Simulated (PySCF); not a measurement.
Geometry relaxation, with input and output: NH$_{6}$F$_{3}$

System: NH$_{6}$F$_{3}$.
Method: PBE0-D3(BJ)/def2-SVPD geometry optimisation, gas phase (PySCF 2.14.0).

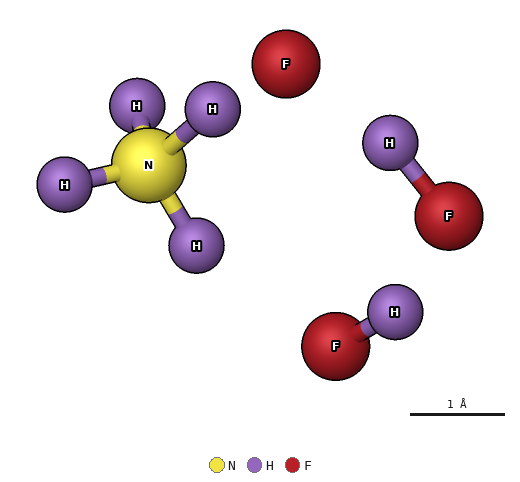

**Figure 1.** The structure as given in the input (ball-and-stick view, seen at a tilt). Bond lengths as drawn: F–H 0.97 to 1.01 Å and H–N 1.01 to 1.22 Å.

Input
```
{"job": {"xc": "PBE0", "basis": "def2-SVPD", "d3": "d3bj", "grid": 2, "kind": "geom", "shake": 0.01}, "charge": 0, "multiplicity": 1, "parts": [{"atoms": "0-3", "charge": 0, "multiplicity": 1}, {"atoms": "4-5", "charge": 0, "multiplicity": 1}, {"atoms": "6-7", "charge": 0, "multiplicity": 1}, {"atoms": "8-9", "charge": 0, "multiplicity": 1}]}
N      0.022795     0.124293     0.028662
H      0.390394     0.721917     0.757816
H     -0.856308    -0.322882     0.338318
H      0.726150    -0.534791    -0.296691
F      1.019435     0.252590    -3.429139
H      0.364018     0.864880    -2.965840
F      1.745985    -1.262665    -1.638181
H      1.622139    -0.784433    -2.475083
F     -0.424873     1.442643    -1.971604
H     -0.252622     0.822087    -0.931373
```

The first line tells a small driver script what to run in PySCF; the rest is the geometry in Å.

Machine: 1 CPU thread, shared host.

Launch command:
```bash
OMP_NUM_THREADS=1 python <driver script> task.json out
```

Log
```
step   0  E = -357.35653113  max force = 0.024938
step   1  E = -357.35932252  max force = 0.006746
step   2  E = -357.34877606  max force = 0.027935
step   3  E = -357.35884298  max force = 0.009691
step   4  E = -357.36022529  max force = 0.003630
step   5  E = -357.35913169  max force = 0.011132
step   6  E = -357.36018867  max force = 0.005132
step   7  E = -357.36040054  max force = 0.001120
step   8  E = -357.36039218  max force = 0.001011
step   9  E = -357.36042579  max force = 0.000670
step  10  E = -357.36043278  max force = 0.000472
step  11  E = -357.36043680  max force = 0.000451
step  12  E = -357.36043752  max force = 0.000663
step  13  E = -357.36044151  max force = 0.000391
optimisation converged
```

Trajectory as extended XYZ (Å, eV, eV/Å), 14 frames, from step=0 to step=13
```
10
Properties=species:S:1:pos:R:3:forces:R:3 step=0 energy=-9724.16652
N     0.0228    0.1243    0.0287   -1.2824   0.5466  -0.1410
H     0.3904    0.7219    0.7578    0.0753  -0.0142   0.2511
H    -0.8563   -0.3229    0.3383    0.8299   0.1021  -0.1072
H     0.7261   -0.5348   -0.2967    0.1799  -0.4149  -0.1648
F     1.0194    0.2526   -3.4291   -0.1841   0.2987  -0.1524
H     0.3640    0.8649   -2.9658    0.2221  -0.4099   0.4070
F     1.7460   -1.2627   -1.6382    0.1348   0.0971  -0.5218
H     1.6221   -0.7844   -2.4751   -0.2648  -0.0069   0.6685
F    -0.4249    1.4426   -1.9716    0.0898  -0.1672   0.0662
H    -0.2526    0.8221   -0.9314    0.1996  -0.0313  -0.3056
10
Properties=species:S:1:pos:R:3:forces:R:3 step=1 energy=-9724.24247
N     0.0531    0.1301   -0.0566    0.2239  -0.1659   0.1531
H     0.4552    0.6810    0.7002   -0.0099  -0.0380  -0.0696
H    -0.7499   -0.3832    0.2954   -0.0770   0.0085  -0.0096
H     0.7560   -0.5421   -0.4142    0.0008   0.0423   0.0542
F     1.0136    0.2457   -3.4238    0.1219  -0.2114   0.1595
H     0.3689    0.7975   -2.8455   -0.1933   0.2926  -0.2291
F     1.7840   -1.2487   -1.6869   -0.1256   0.0334   0.2107
H     1.4892   -0.6706   -2.4104    0.2246  -0.0896  -0.3469
F    -0.4070    1.4129   -2.0448   -0.0026  -0.0199   0.1325
H    -0.2141    0.7940   -0.9797   -0.1627   0.1480  -0.0549
10
Properties=species:S:1:pos:R:3:forces:R:3 step=2 energy=-9723.95549
N     0.0577    0.1141   -0.0212    0.0013  -0.0941   0.2982
H     0.4668    0.6561    0.7354   -0.0237  -0.0098   0.0254
H    -0.7437   -0.4046    0.3292    0.0048   0.0245   0.0197
H     0.7608   -0.5445   -0.4000   -0.0792   0.1175  -0.1023
F     1.0217    0.1888   -3.3032   -0.6023   1.2191  -1.4365
H     0.3315    0.8879   -2.9948    0.4049  -0.8298   1.0600
F     1.7041   -1.1897   -1.6439    0.6778  -0.8074   0.1789
H     1.6099   -0.7527   -2.5095   -0.4523   0.1920   0.7814
F    -0.4456    1.4391   -1.9647    0.0488   0.1343  -0.5524
H    -0.2369    0.8016   -0.9244    0.0200   0.0538  -0.2724
10
Properties=species:S:1:pos:R:3:forces:R:3 step=3 energy=-9724.22942
N     0.0563    0.1213   -0.0394    0.0524  -0.1029   0.1837
H     0.4610    0.6691    0.7157   -0.0070  -0.0088   0.0113
H    -0.7481   -0.3927    0.3108   -0.0122   0.0172   0.0072
H     0.7598   -0.5441   -0.4056   -0.0192   0.0523  -0.0561
F     1.0217    0.2142   -3.3684   -0.2120   0.4279  -0.4984
H     0.3466    0.8451   -2.9148    0.0807  -0.2545   0.4484
F     1.7465   -1.2232   -1.6615    0.2358  -0.3371   0.1868
H     1.5464   -0.7072   -2.4630   -0.1529   0.1160   0.1589
F    -0.4261    1.4259   -2.0050    0.0707   0.0347  -0.3120
H    -0.2261    0.7982   -0.9533   -0.0365   0.0552  -0.1297
10
Properties=species:S:1:pos:R:3:forces:R:3 step=4 energy=-9724.26704
N     0.0553    0.1242   -0.0428   -0.0019  -0.0082   0.0255
H     0.4602    0.6714    0.7126   -0.0031   0.0067   0.0080
H    -0.7500   -0.3891    0.3076    0.0027   0.0190  -0.0083
H     0.7590   -0.5404   -0.4090   -0.0183   0.0234  -0.0224
F     1.0051    0.2486   -3.4116    0.1436  -0.1314  -0.0854
H     0.3456    0.8333   -2.8809   -0.0109  -0.0157   0.0921
F     1.7568   -1.2413   -1.6511    0.0553   0.0140  -0.1866
H     1.5504   -0.7149   -2.4466   -0.0791   0.0247   0.1341
F    -0.4126    1.4204   -2.0317   -0.0661   0.0455   0.0894
H    -0.2254    0.8010   -0.9656   -0.0220   0.0219  -0.0463
10
Properties=species:S:1:pos:R:3:forces:R:3 step=5 energy=-9724.23728
N     0.0462    0.1353   -0.0420    0.0843  -0.0743  -0.0141
H     0.4573    0.6741    0.7163    0.0074  -0.0036  -0.0106
H    -0.7533   -0.3849    0.3104   -0.0039  -0.0034  -0.0084
H     0.7476   -0.5215   -0.4258   -0.0076  -0.0158   0.0684
F     1.0208    0.2377   -3.4268   -0.4648   0.3361   0.5724
H     0.3670    0.8036   -2.8652    0.0304   0.0592  -0.2634
F     1.7853   -1.2594   -1.6826   -0.1395   0.1487   0.0133
H     1.5172   -0.6896   -2.4260    0.1870  -0.1821  -0.0721
F    -0.4586    1.4614   -2.0025    0.4168  -0.4411  -0.1405
H    -0.2495    0.8235   -0.9539   -0.1101   0.1763  -0.1451
10
Properties=species:S:1:pos:R:3:forces:R:3 step=6 energy=-9724.26604
N     0.0511    0.1294   -0.0426    0.0450  -0.0386   0.0074
H     0.4586    0.6730    0.7142    0.0021  -0.0005  -0.0028
H    -0.7517   -0.3865    0.3085   -0.0046   0.0034  -0.0051
H     0.7537   -0.5318   -0.4167   -0.0108   0.0031   0.0201
F     1.0135    0.2424   -3.4189   -0.1953   0.1363   0.2639
H     0.3558    0.8190   -2.8731    0.0140   0.0127  -0.0769
F     1.7709   -1.2501   -1.6668   -0.0352   0.0618  -0.0548
H     1.5336   -0.7020   -2.4366    0.0455  -0.0592   0.0054
F    -0.4359    1.4408   -2.0165    0.2051  -0.2189  -0.0646
H    -0.2368    0.8116   -0.9603   -0.0658   0.0998  -0.0926
10
Properties=species:S:1:pos:R:3:forces:R:3 step=7 energy=-9724.27181
N     0.0509    0.1301   -0.0432    0.0338  -0.0258   0.0124
H     0.4580    0.6746    0.7132    0.0000  -0.0034  -0.0055
H    -0.7527   -0.3849    0.3073   -0.0044   0.0025  -0.0026
H     0.7532   -0.5319   -0.4155    0.0049  -0.0095   0.0093
F     1.0115    0.2415   -3.4088   -0.0149   0.0050   0.0359
H     0.3524    0.8229   -2.8722   -0.0167   0.0191   0.0028
F     1.7724   -1.2498   -1.6711   -0.0130  -0.0025   0.0446
H     1.5316   -0.7004   -2.4375    0.0208  -0.0037  -0.0576
F    -0.4198    1.4253   -2.0275    0.0243  -0.0352   0.0180
H    -0.2333    0.8089   -0.9651   -0.0347   0.0535  -0.0572
10
Properties=species:S:1:pos:R:3:forces:R:3 step=8 energy=-9724.27158
N     0.0534    0.1295   -0.0475   -0.0032  -0.0106   0.0347
H     0.4611    0.6731    0.7090   -0.0006   0.0010   0.0011
H    -0.7502   -0.3854    0.3037    0.0025   0.0056  -0.0013
H     0.7554   -0.5326   -0.4203   -0.0035   0.0029  -0.0061
F     1.0080    0.2445   -3.4056    0.0437  -0.0424  -0.0175
H     0.3495    0.8248   -2.8675   -0.0170   0.0152   0.0079
F     1.7640   -1.2442   -1.6623    0.0415  -0.0294  -0.0520
H     1.5438   -0.7109   -2.4471   -0.0423   0.0313   0.0422
F    -0.4213    1.4263   -2.0282   -0.0078   0.0003   0.0262
H    -0.2343    0.8111   -0.9690   -0.0133   0.0260  -0.0353
10
Properties=species:S:1:pos:R:3:forces:R:3 step=9 energy=-9724.27249
N     0.0527    0.1306   -0.0472    0.0084  -0.0150   0.0167
H     0.4605    0.6741    0.7093    0.0018  -0.0003   0.0006
H    -0.7510   -0.3841    0.3041    0.0003   0.0009   0.0003
H     0.7545   -0.5318   -0.4201   -0.0017  -0.0007   0.0013
F     1.0094    0.2425   -3.4035    0.0085  -0.0083  -0.0032
H     0.3493    0.8250   -2.8684   -0.0045   0.0038   0.0049
F     1.7699   -1.2490   -1.6679    0.0116  -0.0124  -0.0064
H     1.5384   -0.7064   -2.4430   -0.0097   0.0085   0.0055
F    -0.4217    1.4266   -2.0279   -0.0039  -0.0017   0.0148
H    -0.2354    0.8125   -0.9695   -0.0110   0.0252  -0.0344
10
Properties=species:S:1:pos:R:3:forces:R:3 step=10 energy=-9724.27268
N     0.0534    0.1312   -0.0492    0.0054  -0.0100   0.0078
H     0.4619    0.6742    0.7073    0.0024  -0.0010  -0.0005
H    -0.7501   -0.3833    0.3027    0.0011  -0.0003   0.0006
H     0.7547   -0.5316   -0.4222   -0.0014  -0.0010   0.0029
F     1.0089    0.2422   -3.4005   -0.0059   0.0079   0.0032
H     0.3483    0.8261   -2.8671    0.0024  -0.0043  -0.0034
F     1.7729   -1.2524   -1.6703    0.0007  -0.0019   0.0002
H     1.5371   -0.7058   -2.4415    0.0026  -0.0048   0.0017
F    -0.4242    1.4285   -2.0279   -0.0013  -0.0021   0.0116
H    -0.2365    0.8149   -0.9723   -0.0060   0.0174  -0.0243
10
Properties=species:S:1:pos:R:3:forces:R:3 step=11 energy=-9724.27279
N     0.0546    0.1318   -0.0515    0.0026  -0.0083   0.0048
H     0.4643    0.6739    0.7050    0.0025  -0.0011  -0.0001
H    -0.7487   -0.3824    0.3013    0.0015  -0.0008   0.0017
H     0.7550   -0.5315   -0.4249   -0.0021   0.0004   0.0042
F     1.0081    0.2440   -3.3975   -0.0232   0.0147   0.0110
H     0.3452    0.8275   -2.8665    0.0220  -0.0105  -0.0065
F     1.7760   -1.2565   -1.6717   -0.0098   0.0118  -0.0117
H     1.5373   -0.7075   -2.4403    0.0112  -0.0134   0.0103
F    -0.4269    1.4320   -2.0264   -0.0043  -0.0026   0.0021
H    -0.2376    0.8183   -0.9753   -0.0004   0.0100  -0.0156
10
Properties=species:S:1:pos:R:3:forces:R:3 step=12 energy=-9724.27281
N     0.0563    0.1326   -0.0546    0.0006  -0.0024   0.0003
H     0.4682    0.6740    0.7012    0.0013  -0.0006   0.0001
H    -0.7461   -0.3813    0.3005    0.0004  -0.0010   0.0026
H     0.7554   -0.5318   -0.4279   -0.0030   0.0015   0.0024
F     1.0039    0.2445   -3.3939   -0.0169   0.0341   0.0194
H     0.3452    0.8316   -2.8631    0.0088  -0.0325  -0.0242
F     1.7785   -1.2618   -1.6743   -0.0086   0.0194  -0.0132
H     1.5392   -0.7095   -2.4398    0.0062  -0.0217   0.0117
F    -0.4340    1.4345   -2.0253    0.0095   0.0037   0.0042
H    -0.2400    0.8220   -0.9801    0.0017  -0.0004  -0.0033
10
Properties=species:S:1:pos:R:3:forces:R:3 step=13 energy=-9724.27292
N     0.0567    0.1326   -0.0542   -0.0005  -0.0018   0.0005
H     0.4692    0.6736    0.7016    0.0007   0.0000   0.0001
H    -0.7458   -0.3810    0.3013    0.0000   0.0004   0.0022
H     0.7554   -0.5322   -0.4273   -0.0021   0.0022   0.0002
F     1.0046    0.2466   -3.3936   -0.0201   0.0182   0.0101
H     0.3435    0.8297   -2.8630    0.0180  -0.0118  -0.0201
F     1.7783   -1.2614   -1.6749   -0.0047   0.0060  -0.0065
H     1.5392   -0.7108   -2.4409    0.0048  -0.0084   0.0077
F    -0.4329    1.4364   -2.0239    0.0027  -0.0062   0.0079
H    -0.2392    0.8229   -0.9802    0.0011   0.0013  -0.0022
```

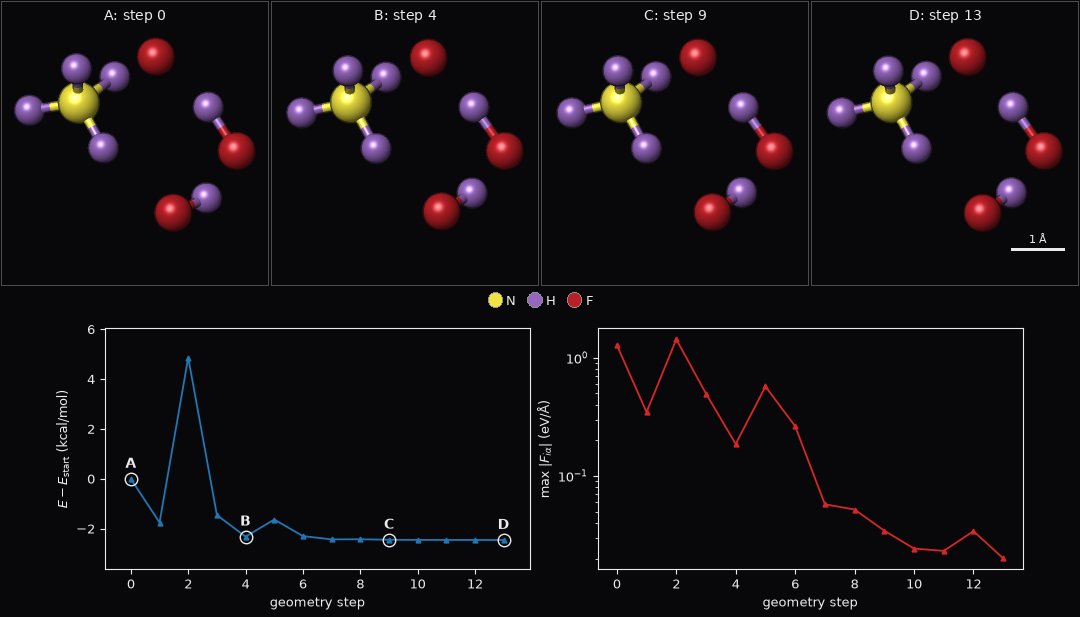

**Figure 2.** Frames of the relaxation (ball-and-stick view, seen at a tilt) above the curves, on which the letters mark them (steps are counted from 0).

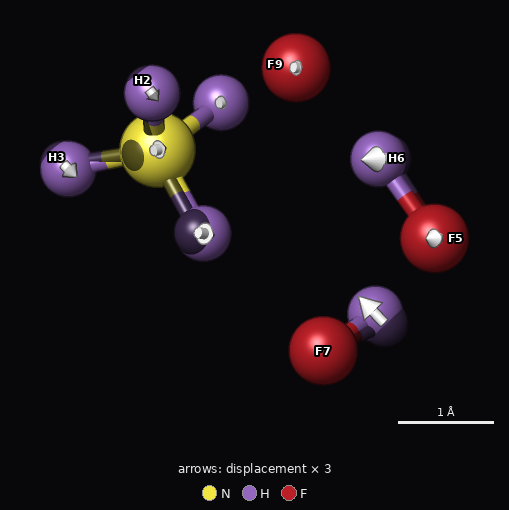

**Figure 3.** Start (faint) and end (solid) with the displacements as white arrows, magnified 3 times (ball-and-stick view, seen at a tilt). The two geometries are laid on each other by the best rigid fit. The largest move after the best rigid fit is that of H8, 0.14 Å. Largest moves by element: H 0.14 Å, F 0.07 Å, N 0.07 Å. Among the contacts that change: N1–H10 1.218 → 1.192 Å, F5–H6 1.010 → 1.029 Å, N1–H3 1.034 → 1.017 Å, N1–H4 1.017 → 1.034 Å. Among the angles that change: H3–N1–H10 106.9° → 111.6°, H3–N1–H4 113.8° → 109.5°, H2–N1–H10 108.2° → 111.7°. Over 13 geometry steps the energy falls by 2.45 kcal/mol. The largest force component goes from 1.3 to 0.02 eV/Å. (Atoms are counted from 1 in the order of the input.)

Results in brief

| quantity | value |
| --- | --- |
| outcome | converged |
| total energy | −357.360442 hartree |
| dipole moment | 5.81 D |
| point group | Cs |
| wall time | 85 s |
| peak memory | 0.56 GiB |

Hardware: one thread of Arm Neoverse V1. The machine was shared with other jobs.
